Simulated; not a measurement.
```xyz
13
charge 0, multiplicity 1
Si    0.0962    0.0921    0.4962
O    -0.2004    0.8775   -0.9429
H     1.3333   -0.7203    0.4028
H    -1.0614   -0.7528    0.8765
C     0.3415    1.3949    1.8212
H    -0.4328   -1.0026   -2.2431
N    -0.3237   -1.8869   -1.7610
H    -0.1937    1.8330   -0.8805
H    -0.5467    2.0215    1.9426
H     1.1930    2.0441    1.5983
H     0.5385    0.9153    2.7845
H     0.4300   -2.3950   -2.2056
H    -1.1736   -2.4208   -1.8891
```

Describe the molecule in this file.

The species is CH₉NOSi. Judged by distances it falls into 2 fragments: CH6OSi, NH3. The point group is Cs. Coordination: 1 Si tetrahedral; 1 O bent; 1 C tetrahedral; 1 N trigonal pyramidal.

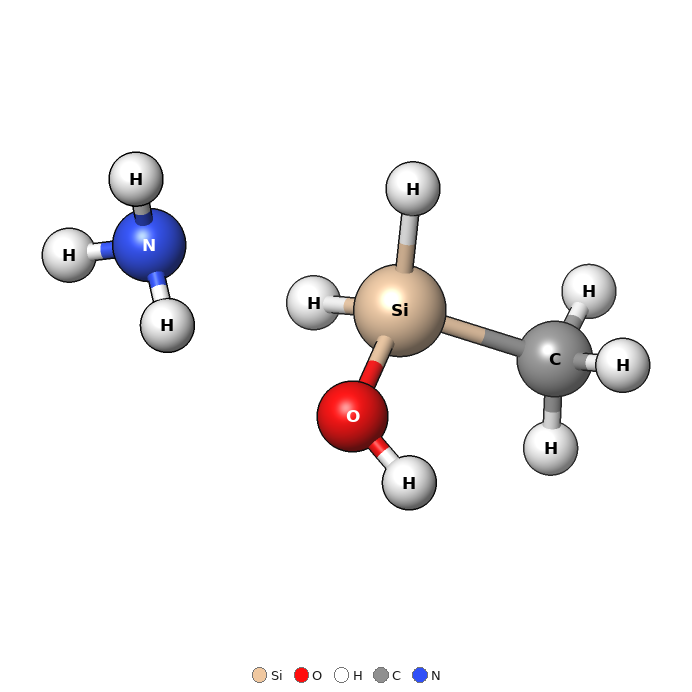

The picture comes from a calculation with the program.

The wB97X-V/def2-TZVPP run behind this (13 atoms in its input) took 8 s (wall time) on 4 threads of Arm Neoverse V1. The host was shared, so the time is rough. The program was a development build.
